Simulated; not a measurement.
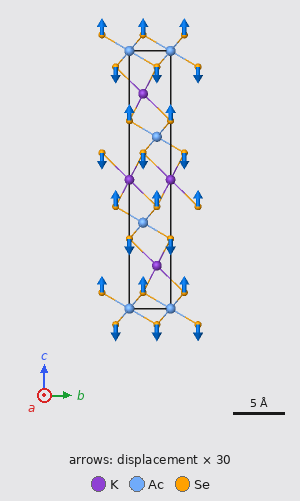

A relaxation of crystalline KAcSe₂ (built on the NaFeO2 type) (coarse preliminary run). The starting structure is drawn; blue arrows show the displacements (the part carried along by the change of the cell is left out), 30 times their true length.

Style: ball-and-stick. Shown: the conventional cell (3 times the calculation's cell), along the a axis. Lengths and directions refer to the drawn axes.

Case: volume 41.313 Å^3/atom.

Theory: DFT PBEsol, scalar-relativistic, plane waves, PAW. (plane-wave cutoff 600 eV; k-point mesh 4 × 4 × 4; occupations gaussian; smearing width 0.05 eV; no spin polarisation; cell relaxed at fixed volume; force threshold 0.04 eV/Å; at most 40 steps)

> Atoms of which element are displaced furthest, and by how much?

Selenium: up to 0.056 Å, against 0.000 Å for potassium.

> What happened in the run?

The energy falls by 3.5 meV per atom in 1 accepted move (2 points after the start). The largest force component goes from 0.22 to 0.0095 eV/Å. Pressure: −3.32 GPa at the start and −3.86 GPa at the end. The SCF was repeated once at an unchanged geometry on a basis and grid sized afresh for the cell, which shifted the energy by less than 0.05 meV per atom at most. The largest moves relative to the cell, 0.056 Å, are those of Se atoms. K and Ac stay in place. The drawn cell changes at constant volume: a = b 4.728 → 4.740 Å (+0.3 %), c 25.613 → 25.480 Å (−0.5 %). Some distances before and after: K–Se 3.820 → 3.777 Å, Ac–Se 3.162 → 3.192 Å. The space group stays R-3m (No. 166). The run took 9.9 s on 4 threads of Arm Neoverse V1, with other jobs on the host, peak memory 0.95 GiB.
